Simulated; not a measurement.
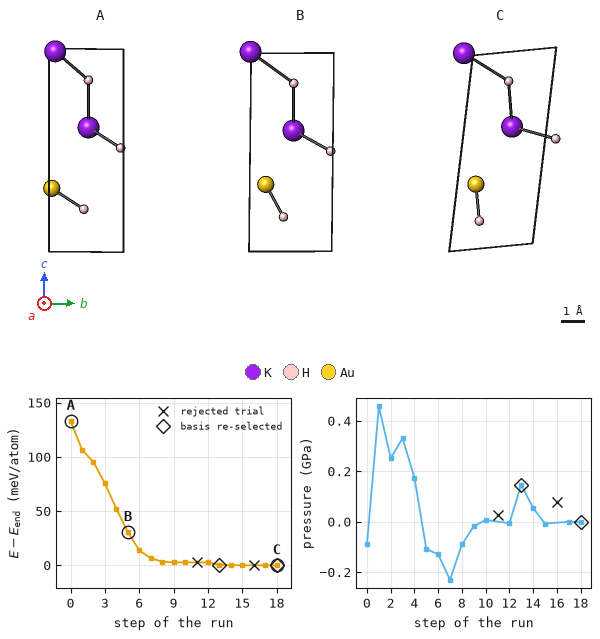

Frames of a relaxation of a crystal of K$_{2}$H$_{3}$Au (built on the Sc2Ga3Cu-25 type type), marked on the history of the run. Style: ball-and-stick. Shown: the cell of the calculation, along the a axis.

Case: shaken.

These are results of DFT, PBEsol, plane waves, PAW, not measurements.

Input
```yaml
crystal:
  lattice:
    - [3.5145628946, -0.025621692, -0.0072663744]
    - [-0.0236969884, 3.2925091225, -0.0138294023]
    - [-0.0182754531, -0.0376069784, 8.9626098593]
  atoms:
    - { symbol: K, position: [-0.0293284624, 0.0841858146, -0.0129961652] }
    - { symbol: K, position: [0.0173891176, 0.5315646375, 0.6132285685] }
    - { symbol: H, position: [0.5071199503, 0.5296587951, 0.8468088475] }
    - { symbol: H, position: [0.4871945279, 0.4678844579, 0.2101927067] }
    - { symbol: H, position: [0.539023305, -0.038509015, 0.5135941244] }
    - { symbol: Au, position: [0.5352127828, 0.0375453608, 0.312066123] }
kpoints:
  mp_grid: { grid: [6, 6, 2] }
hamiltonian:
  xc: pbesol
scf:
  occupations: { method: fermi_dirac, width: 0.05 }
relax:
  f_tol: 0.01
  cell: {}
  max_steps: 120
```

Launched with:
```bash
dft run input.yaml --threads 2 --pin off --max-ram 2211MiB --backend cpu --events-out ev --progress --plain --runs-dir out
```

### What happens along the run?

Over 14 accepted moves (18 points after the start) the energy falls by 133 meV per atom. Largest force component: 0.9 eV/Å at the start, 0.00072 eV/Å at the end. Pressure: −0.09 GPa at the start and 0.00 GPa at the end. The line search rejected the trial steps at points 11, 16 of the run, counted from 0. The SCF was repeated twice at an unchanged geometry on a basis and grid sized afresh for the cell, which shifted the energy by 2.2 meV per atom at most. H4 moves most relative to the cell: 0.89 Å along [0 −2 −1]. By element the largest moves are H 0.89 Å, Au 0.76 Å, K 0.74 Å. The volume changes by +7.5 %, with a 3.515 → 3.539 Å (+0.7 %), b 3.293 → 3.699 Å (+12.3 %), c 8.963 → 8.723 Å (−2.7 %), α 90.5° → 77.6°, β 90.2° → 90.0°, γ 90.8° → 90.0°. Some distances before and after: H4–Au6 2.084 → 4.047 Å, K1–H4 3.400 → 2.777 Å, K1–H4 (another image) 3.317 → 2.777 Å, K1–Au6 3.300 → 3.732 Å. Among the angles between lasting bonds that change: H4–Au6–H5 130.8° → 180.0°, K1–H4–Au6 86.9° → 112.9°, H3–K1–H4 119.7° → 98.7°. Within 0.06 Å the space group is P1 at the start and Amm2 at the end; at a tighter tolerance it can be lower. Energy changes below include the shifts from bases selected anew. From step 0 to 5: Au6 moves most (0.63 Å), volume +10.3 %, energy −103 meV per atom. From step 5 to 18: H5 moves most (0.64 Å), volume −2.5 %, energy −30.7 meV per atom.

The PBEsol relaxation behind this (6 atoms in its input) needed 78 s of wall time on 2 threads of Arm Neoverse V1, with a peak memory of 0.4 GiB. The host was shared, so the time is rough. The program was a development build.
